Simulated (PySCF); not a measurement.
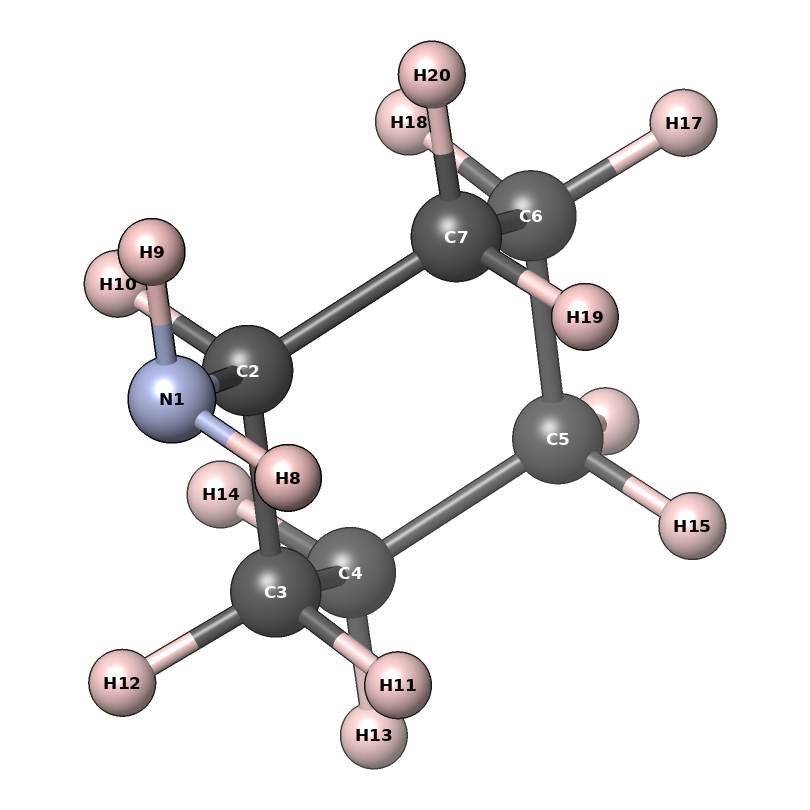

C4 lies behind C3. The molecule seen a little off the C3–C4 bond, C3 in front. Depth is shown by fading: the farther an atom, the more it takes the colour of the background. The geometry was computed by an optimisation with PBE0-D3(BJ)/def2-SVP. No frequency run is at hand to confirm it as a minimum.

Q: What is the torsion angle C2–C3–C4–C5? The sign is positive where the front bond must turn clockwise to cover the back bond.

A: 55°, synclinal (gauche). The bonds about C3–C4 are staggered.

Cost: the PBE0-D3(BJ)/def2-SVP geometry optimisation behind this (20 atoms in its input) took 44 s on one thread (processor not recorded).
